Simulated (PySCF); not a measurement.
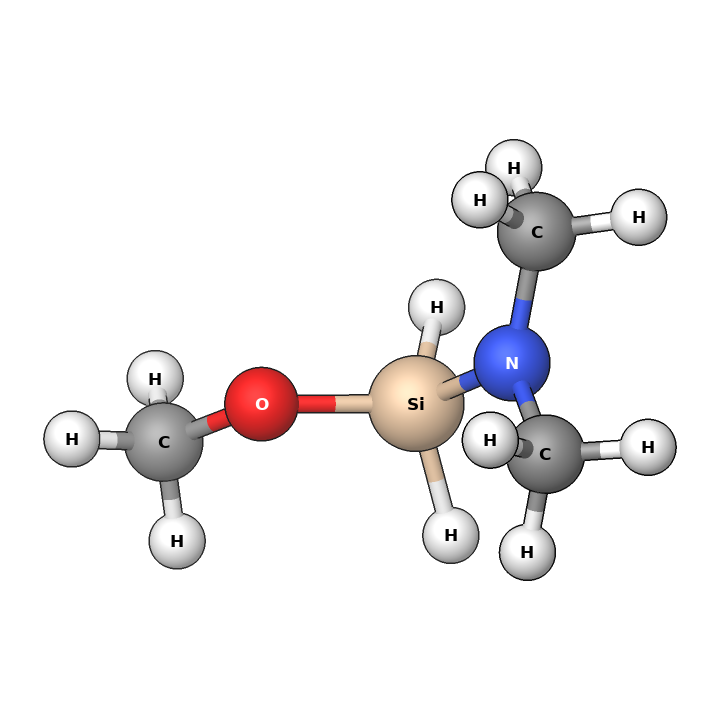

Every bond is drawn as one stick, whatever its order.

The computed structure is the end point of a PBE0-D3(BJ)/def2-SVP optimisation. No frequency run is at hand to confirm it as a minimum.

**What is the molecular formula?**

C₃H₁₁NOSi, 17 atoms: 3 carbon, 11 hydrogen, 1 nitrogen, 1 oxygen and 1 silicon.

**Name some functional groups or characteristic bonds that it holds.**

Among them: Si–H bond, Si–O bond, Si–N bond.

**Give a SMILES string for it.**

CO[SiH2]N(C)C

The PBE0-D3(BJ)/def2-SVP geometry optimisation behind this (17 atoms in its input) needed 3.6 min on one thread (processor not recorded).
